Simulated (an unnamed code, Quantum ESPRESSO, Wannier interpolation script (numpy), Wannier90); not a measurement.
# Is honeycomb GaSb sheet capped with Cl on both sides topological?

Do the filled bands of honeycomb GaSb sheet capped with Cl on both sides carry a topological index?

Program: the unnamed code. Level of theory: PBE, plane waves, spinors with spin–orbit coupling. Results are calculated unless marked as measured.

## Step 1: The starting structure

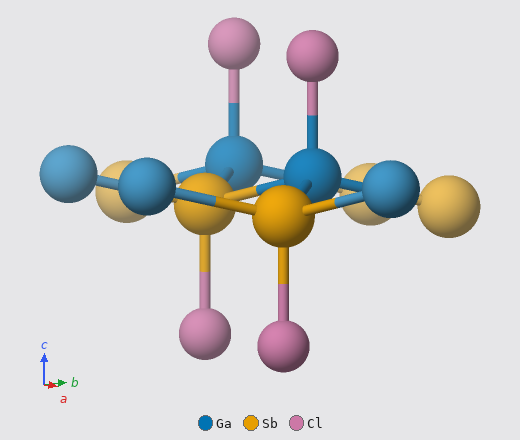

The starting structure, seen from the side, with the c axis up (gallium blue, antimony orange, chlorine pink). 2×1×1 cells are drawn. Some periodic images of atoms are drawn too.

The cell holds 4 atoms: 1 Ga, 1 Sb and 2 Cl. Cell: a = 4.620 Å, b = 4.620 Å, c = 18.250 Å, α = 90.0°, β = 90.0°, γ = 120.0°. own sheet built from covalent radii, 13 A of vacuum; start for a relaxation. Vacuum lies along c.

 

## Step 2: Coarse relaxation

The built sheet is only a guess, so atoms and in-plane cell are relaxed first, cheaply: no spin–orbit coupling and a coarse mesh. The height of the cell is held.

input.yaml

```yaml
crystal:
  lattice:
    - [4.619559, 0.0, 0.0]
    - [-2.309779, 4.000655, 0.0]
    - [0.0, 0.0, 18.25]
  atoms:
    - { symbol: Ga, position: [0.33333333, 0.66666667, 0.51876712] }
    - { symbol: Sb, position: [0.66666667, 0.33333333, 0.48589041] }
    - { symbol: Cl, position: [0.33333333, 0.66666667, 0.64150685] }
    - { symbol: Cl, position: [0.66666667, 0.33333333, 0.35383562] }
kpoints:
  mp_grid: { grid: [4, 4, 1] }
scf:
  occupations: { method: fermi_dirac, width: 0.05 }
  max_iter: 100
  lower_state_search: "off"
hamiltonian:
  xc: pbe
  pseudopotentials: { kind: paw, paw: { folder: soft_1 } }
relax:
  adjacent_minimum: "off"
  f_tol: 0.05
  max_steps: 40
  cell: { fix: [c, alpha, beta] }
```

The run is started by

```console
dft run input.yaml --threads 4 --pin off --max-ram 10240MiB --backend cpu --events-out ev --progress --plain --runs-dir out
```

Numbers of over 12 decimals in the logs are rounded to 6 here.

The log of the run:

```text
Engine: dft, aarch64-unknown-linux-gnu
Pseudopotentials: kind: paw
Pseudopotential: Ga, paw, valence charge 13, recommended cutoff 420 eV (normal), soft_1/Ga.paw
Pseudopotential: Sb, paw, valence charge 15, recommended cutoff 420 eV (normal), soft_1/Sb.paw
Pseudopotential: Cl, paw, valence charge 7, recommended cutoff 420 eV (normal), soft_1/Cl.paw
Functional definition: PBE
[...]
cell:  # Å, volume = 326.7757 Å³
    - [4.547033, -2.8414302682863626e-7, 0]
    - [-2.273516, 3.937846, 0]
    - [0, 0, 18.25]
  atoms:
    - { symbol: Ga, position: [0.333333, 0.666667, 0.522145] }
    - { symbol: Sb, position: [0.666667, 0.333333, 0.482833] }
    - { symbol: Cl, position: [0.333333, 0.666667, 0.641696] }
    - { symbol: Cl, position: [0.666667, 0.333333, 0.353326] }
[key lines of the parts left out:]
SCF converged after 6 iterations
Free energy (F): -12428.927164 eV
Fermi energy:    -2.525116 eV
P = ⅓ Tr σ = -0.0078 GPa (-0.078 kbar)
```

The job ended after 8.4 s (4 threads of Arm Neoverse V2, shared host; peak memory 0.53 GiB).

Step by step:

```csv
step,energy less that of the first step (eV),largest force component (eV/Å),pressure (GPa),volume (Å³)
1,0.0000,0.6744,-0.40,337.28
2,-0.0162,0.4245,-0.34,333.35
3,-0.0312,0.4089,0.10,333.35
4,-0.0392,0.0181,-0.10,331.60
5,-0.0405,0.0233,-0.06,329.42
6,-0.0414,0.0017,-0.01,326.78
7*,-0.0410,0.0015,-0.01,326.78
```

Relaxation steps marked * repeat the geometry before them on a plane-wave basis chosen anew for their cell, so energy and pressure can jump there.

The run keeps the 6 symmetry operations that it works with, so distortions that break them were not tested.

```csv
cell as run,before,after,change
a (Å),4.620,4.547,-1.6 %
b (Å),4.620,4.547,-1.6 %
```

The atoms that moved most (Å, along periodic axes as changes of fractional coordinates times the final cell, across vacuum about the mean position):

```csv
atom,dx,dy,dz,length
Ga1,0.000,0.000,0.062,0.062
Sb2,0.000,0.000,-0.056,0.056
Cl4,0.000,0.000,-0.009,0.009
```

The relaxed structure:

```cif
data_structure
_symmetry_space_group_name_H-M 'P 1'
_symmetry_Int_Tables_number 1
_cell_length_a 4.5470
_cell_length_b 4.5470
_cell_length_c 18.2500
_cell_angle_alpha 90.000
_cell_angle_beta 90.000
_cell_angle_gamma 120.000
_cell_volume 326.78
loop_
_atom_site_label
_atom_site_type_symbol
_atom_site_fract_x
_atom_site_fract_y
_atom_site_fract_z
_atom_site_occupancy
Ga1 Ga 0.33333 0.66667 0.52214 1
Sb2 Sb 0.66667 0.33333 0.48283 1
Cl3 Cl 0.33333 0.66667 0.64170 1
Cl4 Cl 0.66667 0.33333 0.35333 1
```

## Step 3: Relaxation

A finer mesh and a tighter force limit carry the relaxation on; a new start also renews the basis for the changed cell.

input.yaml, the sections that differ from step 2:

```yaml
crystal:
  lattice:
    - [4.5470331351, -2.841e-07, 0.0]
    - [-2.2735163215, 3.9378463489, 0.0]
    - [0.0, 0.0, 18.25]
  atoms:
    - { symbol: Ga, position: [0.3333333333, 0.6666666667, 0.5221449359] }
    - { symbol: Sb, position: [0.6666666667, 0.3333333333, 0.4828326258] }
    - { symbol: Cl, position: [0.3333333333, 0.6666666667, 0.6416961512] }
    - { symbol: Cl, position: [0.6666666667, 0.3333333333, 0.3533262871] }
kpoints:
  mp_grid: { grid: [6, 6, 1] }
relax:
  adjacent_minimum: "off"
  f_tol: 0.01
  max_steps: 60
  cell: { fix: [c, alpha, beta] }
# scf, hamiltonian: as in step 2
```

The log of the run:

```text
[...]
Crystal: 4 atoms, lattice volume = 326.776 Å³
Basis set: ecut = 420 eV, 6403 PW (Γ), exchange–correlation on 64×64×250 points (8 copies of the dense FFT grid, shifted against one another)
Bands: 26, of which v1, the nominal top of the filled ones, is band 21 counted from 1 (20 counted from 0)
Symmetry: 6 space group operations
[...]
k-points: 7 of 36 (time reversal used)
[...]
--- Relaxed structure (3 steps of the walk, 2 accepted, 1 SCFs on fresh bases) ---
[...]
cell:  # Å, volume = 326.0806 Å³
    - [4.542194, -2.838047059799702e-7, 0]
    - [-2.271097, 3.933656, 0]
    - [0, 0, 18.25]
  atoms:
    - { symbol: Ga, position: [0.333333, 0.666667, 0.522271] }
    - { symbol: Sb, position: [0.666667, 0.333333, 0.482668] }
    - { symbol: Cl, position: [0.333333, 0.666667, 0.641827] }
    - { symbol: Cl, position: [0.666667, 0.333333, 0.353234] }
[key lines of the parts left out:]
SCF converged after 6 iterations
Free energy (F): -12429.001741 eV
Fermi energy:    -2.512281 eV
P = ⅓ Tr σ = -0.0114 GPa (-0.114 kbar)
```

Run time: 5.1 s. Hardware: 4 threads; peak memory 0.57 GiB; 19 s of CPU time.

The steps of the relaxation:

```csv
step,energy less that of the first step (eV),largest force component (eV/Å),pressure (GPa),volume (Å³)
1,0.0000,0.0195,-0.02,326.78
2,0.0000,0.0305,-0.04,325.80
3,-0.0002,0.0065,-0.01,326.08
4*,-0.0002,0.0065,-0.01,326.08
```

Relaxation steps marked * repeat the geometry before them on a plane-wave basis chosen anew for their cell, so energy and pressure can jump there. Relaxation step 2 was tried and not accepted.

The run keeps the 6 symmetry operations that it works with, so distortions that break them were not tested.

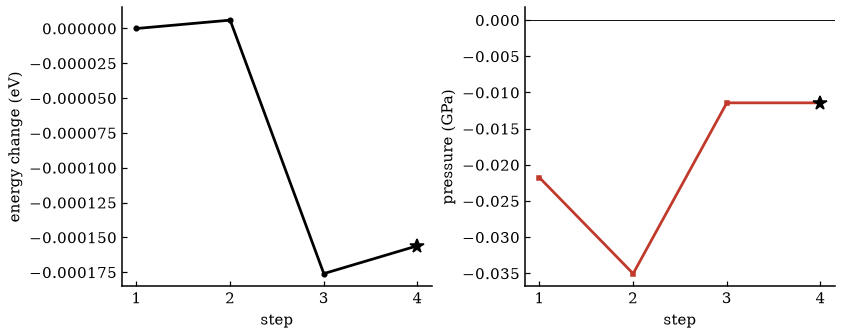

Energy and pressure along the relaxation. Stars mark steps on a basis chosen anew.

```csv
cell as run,before,after,change
a (Å),4.547,4.542,-0.1 %
b (Å),4.547,4.542,-0.1 %
```

## Step 4: SCF on spinors, the unnamed code

Spin–orbit coupling can change the order of the bands, so the run uses two-component states.

input.yaml

```yaml
crystal:
  lattice:
    - [4.5421944818, -2.838e-07, 0.0]
    - [-2.2710969951, 3.9336559521, 0.0]
    - [0.0, 0.0, 18.25]
  atoms:
    - { symbol: Ga, position: [0.3333333333, 0.6666666667, 0.5222712472] }
    - { symbol: Sb, position: [0.6666666667, 0.3333333333, 0.4826676495] }
    - { symbol: Cl, position: [0.3333333333, 0.6666666667, 0.6418266495] }
    - { symbol: Cl, position: [0.6666666667, 0.3333333333, 0.3532344539] }
kpoints:
  mp_grid: { grid: [5, 5, 1] }
  band_path:
    path:
      - [0.0, 0.0, 0.0]
      - [0.5, 0.0, 0.0]
      - [0.3333333333, 0.3333333333, 0.0]
      - [0.0, 0.0, 0.0]
    npoints: 15
scf:
  occupations: { method: fermi_dirac, width: 0.05 }
  n_extra_bands: 12
  max_iter: 120
  lower_state_search: "off"
hamiltonian:
  xc: pbe
  pseudopotentials: { kind: paw_fr, paw: { folder: soft_1 } }
magnetization:
  noncollinear: true
  spin_orbit: true
output:
  write_bands: true
  eigenvalues: true
checkpoint:
  write: ck
```

The log of the run:

```text
[...]
non-collinear run that drives no moment, with spin-orbit: no starting moment large enough to seed its density (crystal.atoms[].spin), no starting occupations that ask for one, no magnetisation constraint and no magnetic field, so the semilocal B_xc is pinned to zero
Crystal: 4 atoms, lattice volume = 326.081 Å³
Basis set: ecut = 420 eV, 6403 PW (Γ)
[...]
k-point 0: bands = [... 38 lower, -2.8854, -2.8854, -2.4990, -2.4990, -2.3628, -2.3628, -0.7578, -0.7578, ... 8 higher]
  k-point 1: bands = [... 38 lower, -4.0967, -4.0728, -3.0172, -3.0065, -0.9113, -0.8188, -0.5244, -0.4878, ... 8 higher]
  k-point 2: bands = [... 38 lower, -4.5941, -4.5936, -3.3535, -3.3517, -0.9664, -0.9526, -0.0856, -0.0743, ... 8 higher]
  k-point 4: bands = [... 38 lower, -4.6482, -4.6032, -3.9000, -3.8189, -0.0031, 0.0844, 0.5292, 0.7037, ... 8 higher]
[key lines of the parts left out:]
SCF converged after 9 iterations
Magnetization: |M| = 0.0000 μB,  M = (+0.0000, +0.0000, +0.0000) μB
Free energy (F): -12431.490853 eV
Fermi energy:    -2.430842 eV
```

Elapsed: 33 s, on 4 threads; peak memory 1.5 GiB; 2 min of CPU time.

Read from the output:

* Fermi energy: -2.431 eV
* gap, the smaller of mesh and path: 0.136 eV

The run, held to time reversal, converged; its Fermi energy lies at -2.43 eV on this program's zero.

## Step 5: Topological invariants

The run restarts from the converged density, follows the filled states over planes of the zone, and reads parities where the symmetry of the state allows it.

input.yaml: that of step 4 with these lines changed.

```diff
@@ -12,9 +12,2 @@
   mp_grid: { grid: [5, 5, 1] }
-  band_path:
-    path:
-      - [0.0, 0.0, 0.0]
-      - [0.5, 0.0, 0.0]
-      - [0.3333333333, 0.3333333333, 0.0]
-      - [0.0, 0.0, 0.0]
-    npoints: 15
 scf:
@@ -30,6 +23,5 @@
   spin_orbit: true
+checkpoint:
+  read: ck
 output:
-  write_bands: true
-  eigenvalues: true
-checkpoint:
-  write: ck
+  topological_invariants: true
```

The log of the run:

```text
[...]
Crystal: 4 atoms, lattice volume = 326.081 Å³
Basis set: ecut = 420 eV, 6403 PW (Γ)
Bands: 54, of which v1, the nominal top of the filled ones, is band 42 counted from 1 (41 counted from 0)
Symmetry: 6 space group operations + 6 with time reversal
[...]
k-points: 5 of 25 (time reversal used)
[...]
--- Topological invariants of the lowest 42 bands, as many as the electrons (of this functional, at the state reached) ---
  two sampled axes: the sheet's index is ν = 0
  bands 42 and 43 are separated throughout the plane, as estimated from the states at the SCF's k-points
  smallest direct gap kept (no minimum is searched for): 0.1362 eV, known to 3.9e-4 eV, at k = (0.0000, 0.0000, 0.0000) in reciprocal vectors
  plane       ν
  k3 = 0      0
[key lines of the parts left out:]
Converged-ψ floor refinement (derivative, response, wavefunction or occupation consumer): ⟨swp⟩=7.0  Hψ=2102  notcnv=0
SCF converged after 3 iterations
Magnetization: |M| = 0.0000 μB,  M = (+0.0000, +0.0000, +0.0000) μB
Free energy (F): -12431.490853 eV
Fermi energy:    -2.430814 eV
```

Elapsed: 25 s, on 4 threads; peak memory 1.4 GiB; 87 s of CPU time.

Planes of the zone:

```csv
normal,place,result
b3,centre,ν = 0
```

The Z₂ index is 0: no edge states are protected by time reversal.

## Step 6: What came out

| Quantity | Value |
| --- | --- |
| direct gap between filled and empty bands | open |
| Z₂ index of the sheet | 0 |

The Z₂ index is 0: no edge states are protected by time reversal.

[Logs and program files are shortened in this print: banners, set-up blocks, solver, clock and traceback lines can be left out without a mark of their own.]

[Logs are printed without paths, hosts, clocks, repeated set-up lines and the standing remarks that a program may print on its own settings, such as how far it seeks lower states.]

[Hosts, paths, dates, database ids (printed as entryN), source tags and the programs' standing remarks are cut or masked in the printed files.]

[Where a cell is said to come from a database of computed structures, the database is the Materials Project.]

[Lattice constants of own cells that a recipe calls measured were typed without a cited source.]

[This study's Quantum ESPRESSO runs used version 7.5.]
